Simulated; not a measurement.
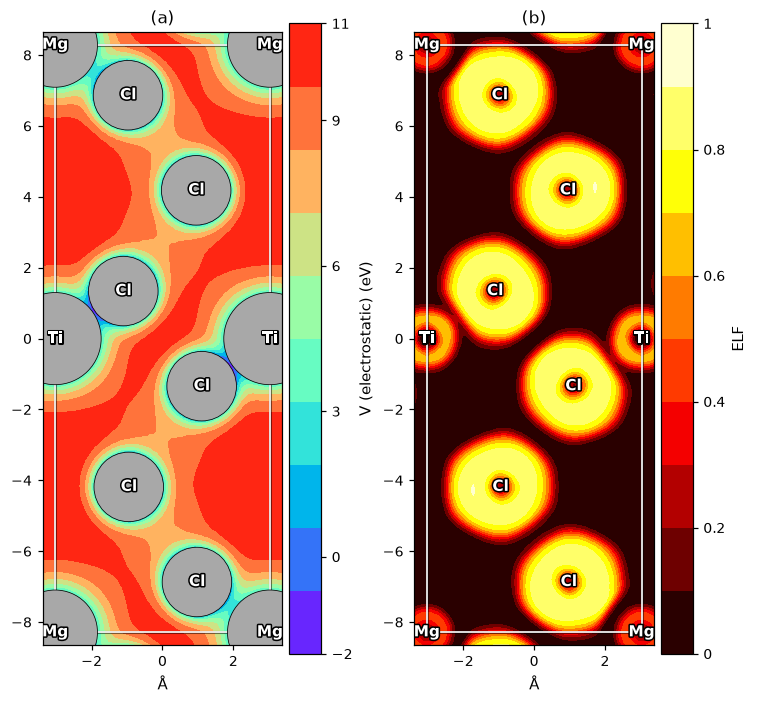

Figure 1: MgTiCl6. (a) electrostatic potential energy of an electron; (b) ELF on the (010) plane of the conventional cell. Grey discs cover the atomic cores in the potential map.

Space group R-3; a cell that goes back to a database of computed crystals (as listed there, or changed since), not necessarily the ambient phase; started from the MgTiF6-148 prototype, which need not be the ambient phase; computed without spin polarisation.

Method: DFT, r2SCAN+rVV10, plane waves, PAW.

```xyz
24
Lattice="-3.0302 5.2484 0.0000 6.0603 0.0000 0.0000 0.0000 0.0000 -16.5790" Properties=species:S:1:pos:R:3 pbc="T T T"
Mg    0.0000    3.4990  -13.8158
Mg    0.0000    0.0000   -8.2895
Mg    3.0302    1.7495   -2.7632
Ti    3.0302    1.7495  -11.0527
Ti    0.0000    3.4990   -5.5263
Ti    0.0000    0.0000    0.0000
Cl    2.0784    0.0768  -12.3946
Cl   -0.9518    1.8263   -6.8682
Cl    2.0784    3.5757   -1.3419
Cl    2.0575    3.4101  -12.3946
Cl   -0.9727    5.1596   -6.8682
Cl    5.0877    1.6606   -1.3419
Cl    1.1057    5.2363  -15.2371
Cl    1.1057    1.7374   -9.7108
Cl   -1.9245    3.4869   -4.1844
Cl   -2.0575    3.5878  -15.2371
Cl    4.0028    0.0889   -9.7108
Cl    0.9727    1.8383   -4.1844
Cl    0.9518    1.6727  -15.2371
Cl    3.9820    3.4221   -9.7108
Cl    0.9518    5.1716   -4.1844
Cl    4.9547    1.7615  -12.3946
Cl    1.9245    3.5110   -6.8682
Cl    1.9245    0.0121   -1.3419
```

> Interpret the plot.

The section cuts through Mg, Ti and Cl sites. Ti–Cl (2.35 Å): the ELF peaks at about 0.85 in the valence shell of Cl, 0.8 Å from its nucleus, and is about 0.45 at the midpoint. Mg–Cl (2.50 Å): the ELF peaks at about 0.90 in the valence shell of Cl, 0.8 Å from its nucleus, and falls to about 0 next to Mg (a largely ionic contact). The features right at Ti lie inside the PAW spheres, where the map follows smoothed inner orbitals and isn't to be read closely. Outside the cores the potential energy rises away from the atoms and is highest about 2.1 Å from the nearest atoms; its zero is arbitrary.

Timing: the r2SCAN+rVV10 relaxation behind this (8 atoms in its input) needed 2.3 min of wall time on 4 threads of Intel Xeon at 2.5 GHz (Skylake/Cascade Lake), with a peak memory of 1.4 GiB. Launch command: `dft run input.yaml --threads 4 --pin off --max-ram 4608MiB --backend cpu --events-out ev --progress --plain --runs-dir out`. The host was shared, so the time is rough. The program was a development build.
